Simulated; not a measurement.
```sh
dft run in.yaml --threads 2 --pin off --events-out ev --progress --plain --max-ram 4352MiB
```

```yaml
crystal:
  periodic: [false, false, false]
  atoms:
    - {symbol: O, position_ang: [-0.063598, 1.104952, 0.136828]}
    - {symbol: C, position_ang: [0.154802, -1.608632, -0.252458]}
    - {symbol: Si, position_ang: [-0.819745, -0.499015, 0.590901]}
    - {symbol: H, position_ang: [0.403687, -2.627668, -0.527396]}
    - {symbol: H, position_ang: [0.699780, 1.229373, -0.447799]}
    - {symbol: H, position_ang: [-0.405041, 1.949833, 0.466380]}
basis:
  gaussian: {orbitals: def2-TZVPP}
total_charge: 1
hamiltonian: {xc: r2scan, dispersion: d4}
```

Work out the structure from the coordinates.

Formula CH₃OSi⁺. This geometry has Cs symmetry. All atoms lie on one plane. Coordination: 1 O trigonal planar; 1 C bent; 1 Si bent.

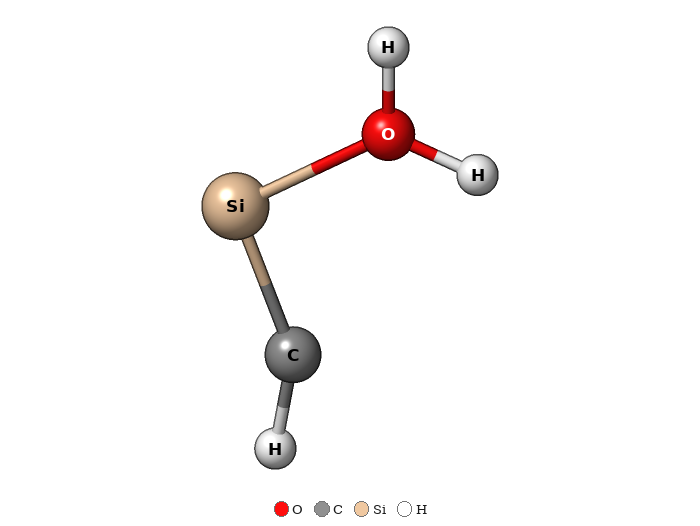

Cost: the r2SCAN-D4/def2-TZVPP run behind this (6 atoms in its input) needed 2.4 s (wall time) on 2 threads of Arm Neoverse V1. The host was shared, so the time is rough. The program was a development build.
